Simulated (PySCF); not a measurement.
C4H7N3OSi

The calculation's input:

```
{"job": {"kind": "nmr", "xc": "PBE0", "basis": "pcSseg-1"}, "charge": 0, "multiplicity": 1}
N      3.459252     1.065670    -0.572270
C      2.516103     0.710895    -0.029033
Si     1.011075     0.043429     0.859674
N      0.509984    -1.528915     0.385477
C     -0.557188    -1.538898    -0.598427
C     -1.356590    -0.251080    -0.377680
N     -0.425667     0.727831     0.127683
C     -0.630321     2.047340     0.160392
O      0.156789     2.804123     0.677934
H      1.106346     0.205505     2.300001
H      1.080823    -2.355662     0.394255
H     -0.157983    -1.563279    -1.621033
H     -1.191089    -2.418492    -0.456137
H     -1.821424     0.095738    -1.303711
H     -2.143270    -0.420184     0.366600
H     -1.564439     2.384923    -0.325135
```

Run with:

```sh
OMP_NUM_THREADS=1 python probes_run.py task.json out
```

Geometry: GFN2-xTB.

These are results of PBE0/pcSseg-1, SCF density, gas phase, non-relativistic in PySCF 2.14.0, not measurements.

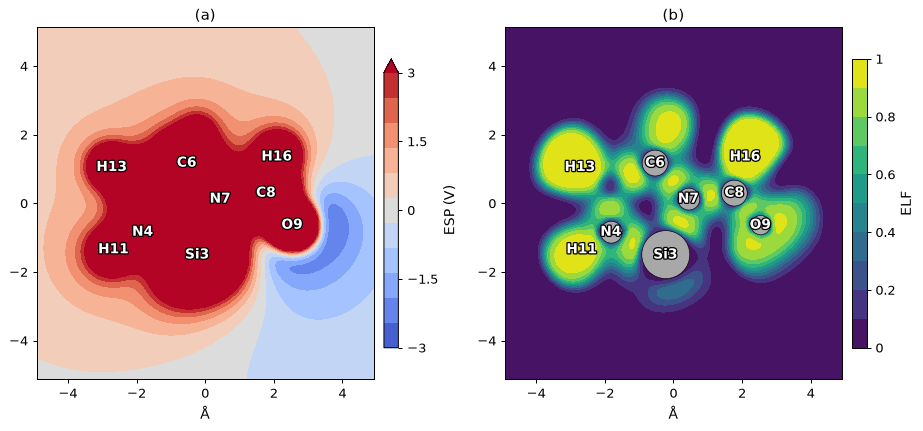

Figure 1. (a) electrostatic potential; (b) ELF on the plane of atoms O9, C8 and H16. Grey discs cover the atomic cores in the ELF map.

What do the fields say about this system?

Answer.
- The plane passes through Si, N, C, O and H nuclei.
- C–O (1.21 Å): the ELF peaks at about 0.85 between the atoms: a multiple bond.
- Si–N (1.72 Å): the ELF peaks at about 0.90 between the atoms, as expected for a polar covalent bond.
- N–H (1.00 Å): the ELF climbs to about 1 towards the hydrogen, as it does in any bond to H; an ordinary covalent bond to hydrogen.
- C–H (1.11 Å): the ELF climbs to about 1 towards the hydrogen: an ordinary covalent bond to hydrogen.
- The ELF also peaks beside O9, away from the bonds: lone-pair regions.
- In this plane, outside the dense part of the molecule, the potential is most negative (−2.4 V) near O9.

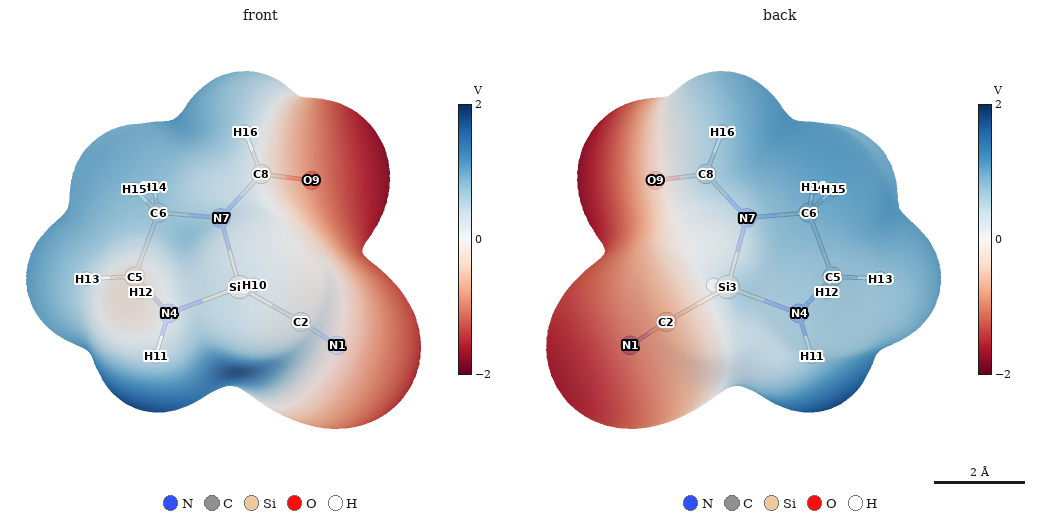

Figure 2. The electrostatic potential painted on the density surface at 0.001 e/bohr³, seen from the front and from behind; red is negative and blue positive.

Describe the electrostatic potential map.

Answer. The most negative region (about −1.8 V, or −42 kcal/mol for a unit charge) lies over O9, the most positive (about +1.8 V, or +42 kcal/mol for a unit charge) over Si3 and H11. O9 is a likely acceptor of a hydrogen bond.

What dipole moment does the calculation give?

Answer. Its dipole moment is 6.73 D.

The PBE0/pcSseg-1 NMR shielding run behind this (16 atoms in its input) took 78 s on one thread of Arm Neoverse N1, with a peak memory of 0.86 GiB. The host was shared with other jobs.
